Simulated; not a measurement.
# States layer by layer in Ta₂CF₂ MXene monolayer

The density of states of Ta₂CF₂ MXene monolayer, projected onto the atoms of each layer (PBE-D3(BJ), 18 × 18 k-points in the plane). Symbols along the top name the layers, the dashed line is the Fermi level. The brightest or darkest 1 % of values share one colour.

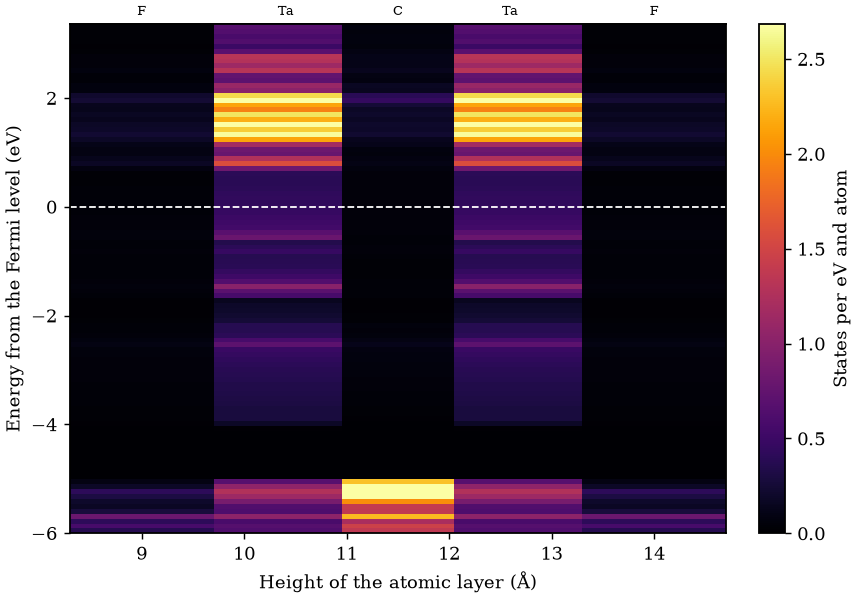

Within 1 eV of the Fermi level the Ta layers at 10.4 and 12.6 Å have the most states, 0.58 per eV and atom, and several layers, among them the C one at 11.5 Å, the fewest, 0.05. Only some of the empty bands were computed, so the map stops below the last of them and may lack states near its top. Spin–orbit coupling is left out. The sheet is a model: the run doesn't tell whether it can be made.

The run (SCF, bands and DOS, PBE-D3(BJ), Ta2CF2, 5 atoms, k-mesh 18×18×1, cutoff 420 eV) took 20 s on 2 threads of Arm Neoverse V1, shared host.
